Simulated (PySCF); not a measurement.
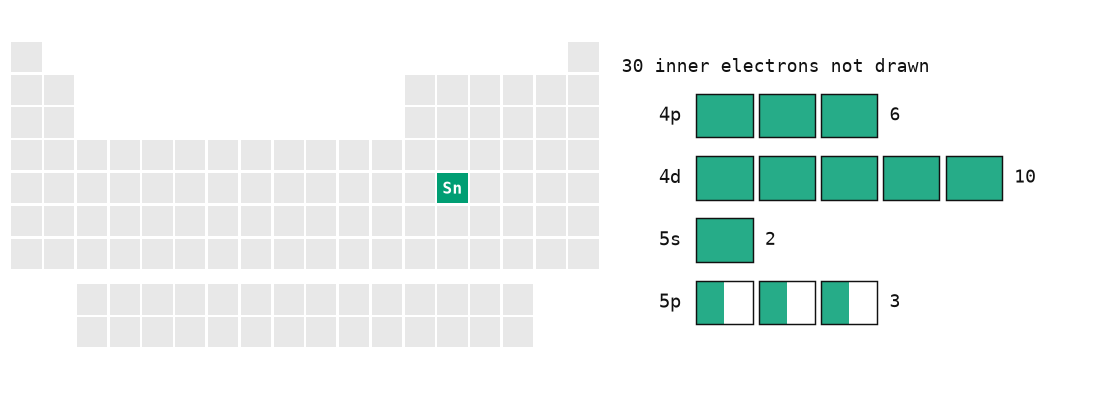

**Figure 1.** Left, the place of tin in the periodic table; right, the outer shells of the nominal configuration: a box for each of the 2l + 1 orbitals, shaded by the share of the shell that is filled, with the electron count at the right.

Sn⁻: atomic calculation

- system: Sn⁻, configuration 1s2 2s2 2p6 3s2 3p6 3d10 4s2 4p6 4d10 5s2 5p3, multiplicity 4.
- method: unrestricted r2SCANh, aug-cc-pVTZ-PP with ECP28, scalar-relativistic core potential (PySCF)

## Summary

- outcome: converged; a filled orbital lies above zero
- total energy (valence electrons, under a core potential): −214.375877 hartree
- ⟨S²⟩: 3.753
- SCF iterations: 7
- hardware: 1 CPU thread, shared host
- CPU time: 0.92 s (integrals apart)

## Notes

The highest filled orbital (5p, 0.537 eV) lies above zero. That is common for anions, where the functional's self-interaction leaves the outer electrons unbound; only the finite basis holds them, so such levels depend on it.

## Input
```python
from pyscf import gto, scf, dft, mp, cc
mol = gto.M(atom="Sn 0 0 0", charge=-1, spin=3, symmetry="D2h",
            basis="aug-cc-pVTZ-PP",
            ecp="aug-cc-pVTZ-PP")
mf = dft.UKS(mol, xc="HYB_MGGA_XC_R2SCANH")
mf.irrep_nelec = {'Ag': (4, 4), 'B1g': (1, 1), 'B2g': (1, 1), 'B3g': (1, 1), 'B1u': (2, 1), 'B2u': (2, 1), 'B3u': (2, 1)}
mf.kernel()
```

The script is an equivalent of what the driver set up; the driver started from orbitals of its own, so the log can be shorter than this script's would be, and it computed the properties (radii, ⟨L²⟩, response) afterwards. It held the occupations shell by shell, which the script's counts by irreducible representation don't always enforce.

## The program's output (extracts)
```
damping factor = 0
level_shift factor = 0
DIIS = <class 'pyscf.scf.diis.CDIIS'>
diis_start_cycle = 1
diis_space = 10
diis_damp = 0
SCF conv_tol = 1e-09
SCF conv_tol_grad = None
number electrons alpha = 13  beta = 10
XC functionals = HYB_MGGA_XC_R2SCANH
    M. Bursch, H. Neugebauer, S. Ehlert, and S. Grimme.,  J. Chem. Phys. 156, 134105 (2022)
cycle= 1 E= -214.375612953145  delta_E= -0.00618  |g|= 0.0159  |ddm|= 0.429
cycle= 2 E= -214.375847232754  delta_E= -0.000234  |g|= 0.00489  |ddm|= 0.0965
cycle= 3 E= -214.375873270662  delta_E= -2.6e-05  |g|= 0.00221  |ddm|= 0.0236
cycle= 4 E= -214.375876086415  delta_E= -2.82e-06  |g|= 0.000869  |ddm|= 0.00711
cycle= 5 E= -214.375876730624  delta_E= -6.44e-07  |g|= 7.56e-05  |ddm|= 0.00314
cycle= 6 E= -214.375876749834  delta_E= -1.92e-08  |g|= 1.45e-05  |ddm|= 0.000975
cycle= 7 E= -214.375876750202  delta_E= -3.68e-10  |g|= 1.84e-06  |ddm|= 0.000279
converged SCF energy = -214.375876750202  <S^2> = 3.7525646  2S+1 = 4.0012821
```

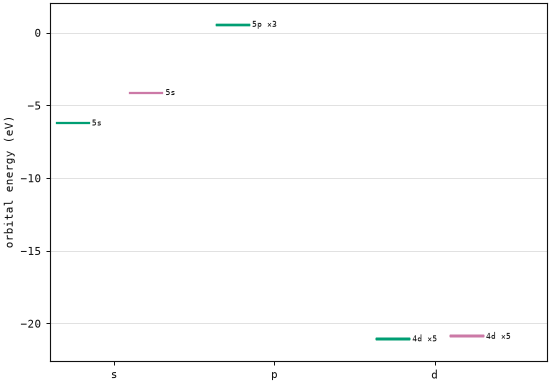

**Figure 2.** Orbital energies of the mean field, from the top down to −21.1 eV, by angular momentum, α spin at the left of each column and β at the right; ×n counts the orbitals under one label. The highest filled orbital is 5p α at 0.537 eV, the lowest empty one s α at 3.33 eV. A filled level above zero isn't a property of the atom (see the remarks).

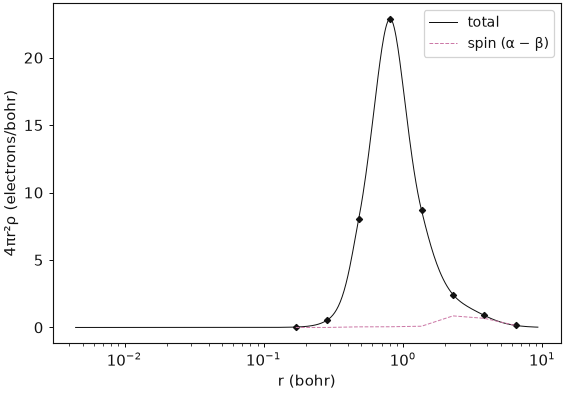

**Figure 3.** Spherically averaged radial density 4πr²ρ of the mean field (valence electrons alone, under a core potential) and its spin part; markers are the stored points, which are sparse, and the line is a monotone interpolation between them. The largest stored value is 22.9 electrons/bohr at r = 0.81 bohr. Root-mean-square radii of the shells: 4s 0.877, 4p 0.952, 4d 1.19, 5s 2.66, 5p 4.10 bohr. That of 5p is set by the basis, since the level lies above zero.
